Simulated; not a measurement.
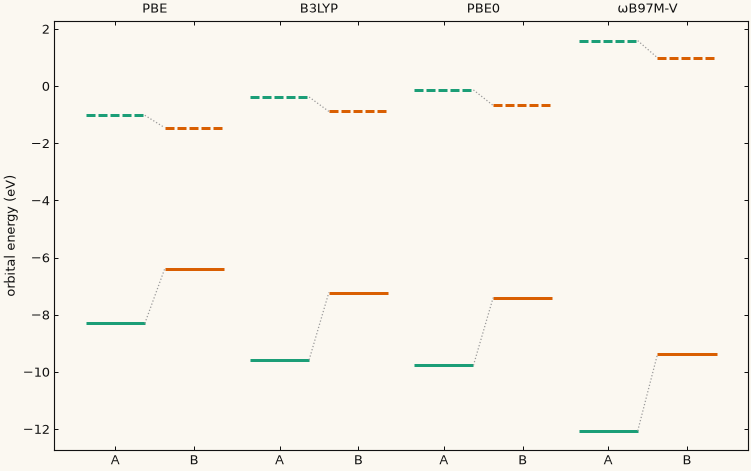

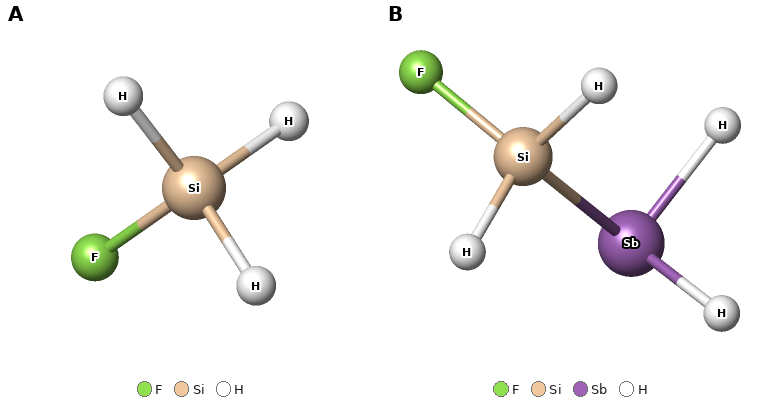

One change: A, SiH₃F (SMILES F[SiH3]), becomes B, SiSbH₄F (SMILES F[SiH2][SbH2]). H on Si is replaced by SbH₂. HOMO (solid) and LUMO (dashed) computed in def2-TZVPP at PBE0-D4/def2-TZVP geometries, both minima by their frequencies, gas phase. Empty levels above zero depend strongly on the basis.

### What does the change do to HOMO and LUMO?

PBE: the HOMO rises by 1.90 eV, the LUMO falls by 0.43 eV, and the separation goes from 7.28 to 4.95 eV. B3LYP: the HOMO rises by 2.36 eV, the LUMO falls by 0.50 eV, and the separation goes from 9.19 to 6.34 eV. PBE0: the HOMO rises by 2.37 eV, the LUMO falls by 0.54 eV, and the separation goes from 9.64 to 6.73 eV. ωB97M-V: the HOMO rises by 2.68 eV, the LUMO falls by 0.60 eV, and the separation goes from 13.65 to 10.38 eV.

### Do the functionals agree on the effect?

They agree on the direction for both levels; the HOMO shift lies between 1.90 and 2.68 eV and the LUMO shift between −0.60 and −0.43 eV, while the separations themselves differ by up to 6.4 eV between functionals.

Known limits of this run: core potentials past krypton; spin-orbit coupling is left out, and with Sb it can shift these values.
